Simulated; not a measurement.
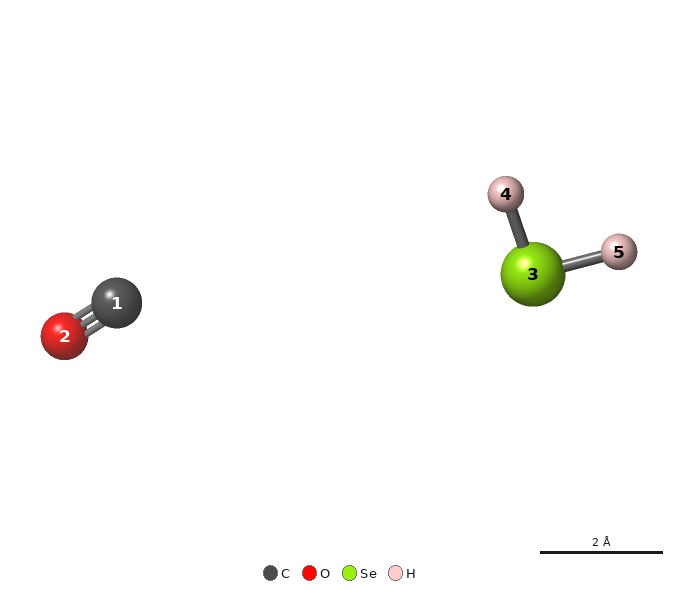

The picture comes from a calculation with the program.

Geometry: a pair of rigid molecules at a changed separation.

List the bonds and their lengths.

```
  bond  length (Å)   order
 C1–O2       1.123  triple
Se3–H4       1.465  single
Se3–H5       1.468  single
```

Cost: the PBE-D4/def2-TZVPPD run behind this (5 atoms in its input) took 1.4 s of wall time on 2 threads of Arm Neoverse V1. The host was shared, so the time is rough. The program was a development build.
